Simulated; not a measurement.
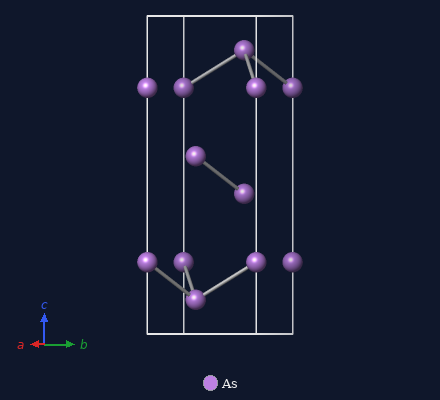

As (R-3m, No. 166): the geometry relaxed at fixed volume with the program, DFT PBE, spin-orbit coupling, plane waves, PAW.

```cif
data_structure
_symmetry_space_group_name_H-M 'P 1'
_symmetry_Int_Tables_number 1
_cell_length_a 3.8062
_cell_length_b 3.8062
_cell_length_c 10.9135
_cell_angle_alpha 90.000
_cell_angle_beta 90.000
_cell_angle_gamma 120.000
_cell_volume 136.92
loop_
_atom_site_label
_atom_site_type_symbol
_atom_site_fract_x
_atom_site_fract_y
_atom_site_fract_z
_atom_site_occupancy
As1 As 0.33333 0.66667 0.89250 1
As2 As 0.00000 0.00000 0.77417 1
As3 As 0.00000 0.00000 0.22583 1
As4 As 0.66667 0.33333 0.10750 1
As5 As 0.66667 0.33333 0.55917 1
As6 As 0.33333 0.66667 0.44083 1
```

What will an integrated-DPC-like image along [310] show? Simulated as the projected potential of neutral atoms (B = 0.3 Å²) blurred by a 0.52 Å probe, the thin-sample limit of integrated differential phase contrast. The display is stretched by a gamma of 0.8; percentages refer to the linear signal. Shot noise was added.

Answer. The columns repeat on an oblique net of 1.25 × 3.66 Å with an angle of 97° (plane group p2). All columns are alike (As). The shortest distance between visible columns is 1.25 Å in projection. Along the beam the structure repeats every 10.07 Å (by the cell; the image doesn't show it).

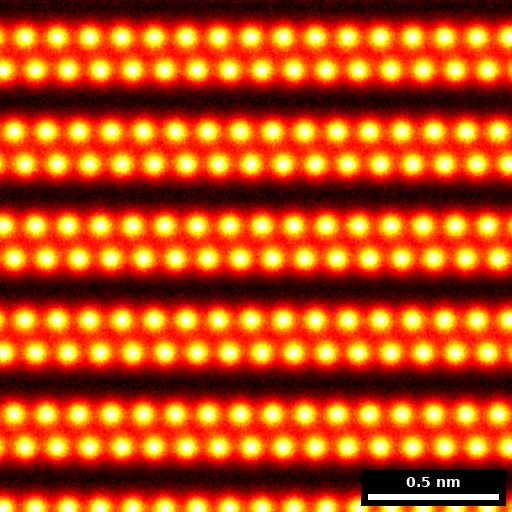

The simulated image.

Timing: a run of the PBE fixed-volume relaxation with spin-orbit coupling behind this (2 atoms in its input) needed 14 s of wall time on 8 threads (processor not recorded). The program was a development build.
